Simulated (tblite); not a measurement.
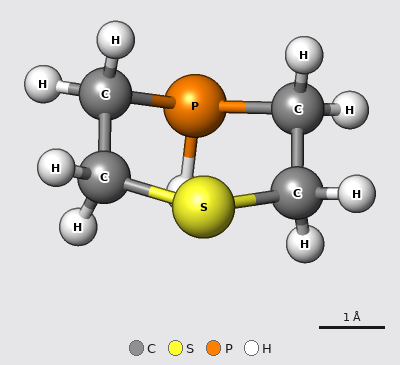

This is the input geometry for a relaxation of C$_{4}$H$_{9}$PS. The picture is a ball-and-stick view, seen from a free direction.

All numbers below come from GFN2-xTB geometry optimisation, gas phase (tblite 0.8.0).

```xyz
15

C    -1.4077    0.9123   -0.3057
C    -1.5981   -0.5808   -0.4654
S    -0.1604   -1.4182   -1.1470
C     1.4086   -0.9231   -0.4812
C     1.5844    0.5675   -0.2945
P     0.1225    1.1121    0.7296
H    -1.3187    1.3760   -1.3034
H    -2.2417    1.3290    0.3038
H    -1.9020   -0.9587    0.5281
H    -2.4813   -0.7108   -1.1243
H     2.2045   -1.2369   -1.1975
H     1.6280   -1.3784    0.5241
H     2.5360    0.7812    0.2342
H     1.6140    1.0514   -1.2924
H     0.0075    0.0855    1.7641
```

Where does the relaxation end?

Answer. The energy falls by 1.079 eV in 51 geometry steps. H9 moves most after the best rigid fit: 0.54 Å. By element the largest moves are H 0.54 Å, S 0.44 Å, P 0.31 Å, C 0.15 Å. Near-neighbour distances that change, for instance: S3–P6 3.163 → 3.546 Å, P6–H15 1.462 → 1.405 Å, S3–C4 1.775 → 1.819 Å, C4–H12 1.125 → 1.093 Å. Among the angles between lasting bonds that change: C2–S3–C4 115.8° → 97.9°, C4–C5–P6 105.3° → 115.4°, C2–C1–P6 105.6° → 115.4°. Among other motions, torsion angles change about S3–C4 by about 20°, C2–S3 by about 20°.

History of the run:

| step | E − E(0), eV |
| --- | --- |
| 0 | 0.0000 |
| 1 | -0.3355 |
| 2 | -0.5966 |
| 3 | -0.6941 |
| 4 | -0.7866 |
| 5 | -0.8386 |
| 6 | -0.8724 |
| 7 | -0.8957 |
| 8 | -0.9128 |
| 9 | -0.9218 |
| 10 | -0.9322 |
| 12 | -0.9586 |
| 14 | -0.9894 |
| 16 | -1.0170 |
| 19 | -1.0364 |
| 21 | -1.0476 |
| 23 | -1.0524 |
| 25 | -1.0571 |
| 27 | -1.0626 |
| 29 | -1.0675 |
| 32 | -1.0706 |
| 34 | -1.0737 |
| 36 | -1.0750 |
| 38 | -1.0757 |
| 40 | -1.0766 |
| 42 | -1.0773 |
| 45 | -1.0785 |
| 47 | -1.0788 |
| 49 | -1.0790 |
| 51 | -1.0790 |

The structure at the end:

```xyz
15

C    -1.3246    0.8817   -0.2449
C    -1.4552   -0.6141   -0.4703
S    -0.1582   -1.2709   -1.5636
C     1.2706   -0.9327   -0.4898
C     1.4908    0.5526   -0.2653
P     0.1719    1.4154    0.7279
H    -1.2945    1.4064   -1.2050
H    -2.2020    1.2446    0.3006
H    -1.4089   -1.1658    0.4716
H    -2.3947   -0.8483   -0.9719
H     2.1244   -1.3749   -1.0043
H     1.1115   -1.4600    0.4538
H     2.4348    0.7041    0.2684
H     1.5684    1.0715   -1.2260
H     0.0614    0.3986    1.6913
```

The end point in the same view:

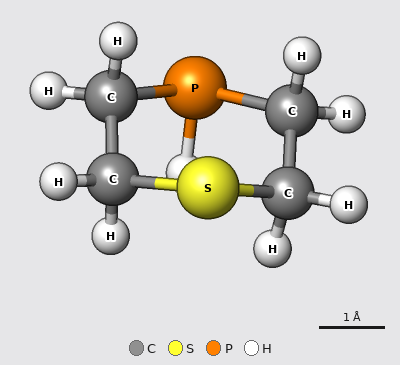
